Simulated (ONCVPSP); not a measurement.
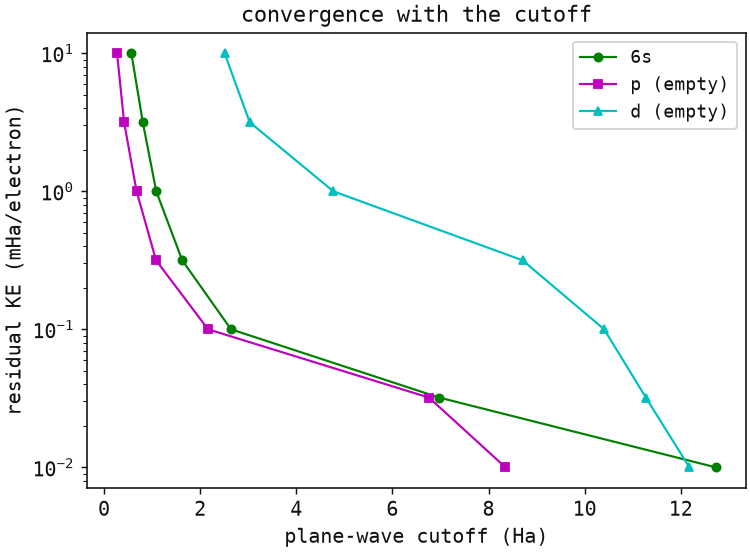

Residual kinetic energy of the pseudo-waves (the first of each channel, and further valence shells) beyond the plane-wave cutoff, as the generator prints it.

Input of ONCVPSP 4.0.1:

```
# ATOM AND REFERENCE CONFIGURATION
# atsym  z   nc   nv     iexc    psfile
  Ba 56.00   11    1        4      upf
#
#   n    l    f
    1    0    2.00
    2    0    2.00
    2    1    6.00
    3    0    2.00
    3    1    6.00
    3    2   10.00
    4    0    2.00
    4    1    6.00
    4    2   10.00
    5    0    2.00
    5    1    6.00
    6    0    2.00
#
# PSEUDOPOTENTIAL AND OPTIMIZATION
# lmax
    2
#
#   l,   rc,      ep,       ncon, nbas, qcut
    0    3.95    0.00    4    9    1.60
    1    4.05    0.09    4    7    1.90
    2    3.90    0.11    4    7    2.50
#
# LOCAL POTENTIAL
# lloc, lpopt,  rc(5),   dvloc0
    4    5    3.70    6.00
#
# VANDERBILT-KLEINMAN-BYLANDER PROJECTORs
# l, nproj, debl
    0    2    2.90
    1    2    3.00
    2    2    1.10
#
# MODEL CORE CHARGE
# icmod, fcfact, rcfact
    3    3.75    1.05
#
# LOG DERIVATIVE ANALYSIS
# epsh1, epsh2, depsh
   -2.00    5.00    0.02
#
# OUTPUT GRID
# rlmax, drl
    6.00    0.01
#
# TEST CONFIGURATIONS
# ncnf
    4
# nvcnf
#   n    l    f
    1
    6    0    1.00
#
    1
    6    0    1.50
#
    2
    6    0    1.00
    6    1    1.00
#
    2
    6    0    1.50
    5    2    0.50
#
```

Launched with:
```bash
oncvpsp.x < Ba.dat > Ba.out
```

Functional and relativity: PBE, scalar-relativistic.

In the p channel the program set the typed energies aside and used 0.050, 3.050 Ha. In the d channel the program set the typed energies aside and used -0.074, 1.026 Ha.

> Which cutoffs does the potential need for its occupied states?

1.1 Ha for 1 mHa and 2.6 Ha for 0.1 mHa per electron. The first is set by 6s.

> At which cutoff does each wave reach 1 mHa per electron?

d (empty): 4.8 Ha; 6s: 1.1 Ha; p (empty): 0.7 Ha.

> Which wave is the hardest at 1 mHa per electron, and which settings govern it?

d (empty), with rc = 3.90 bohr and qcut = 2.5 1/bohr. The optimisation minimises, but can't always remove, the kinetic energy above qcut²/2 = 3.1 Ha, and a larger rc would as a rule soften the wave at some cost in transferability.

The potential isn't sound: its ghost test gives GHOST(-) flagged for p at -119.8 eV; GHOST(+) flagged for s at -1.76 eV, s at 81.6 eV.

Run time: the ONCVPSP run behind this took 4.7 s of wall time on one thread (processor not recorded).
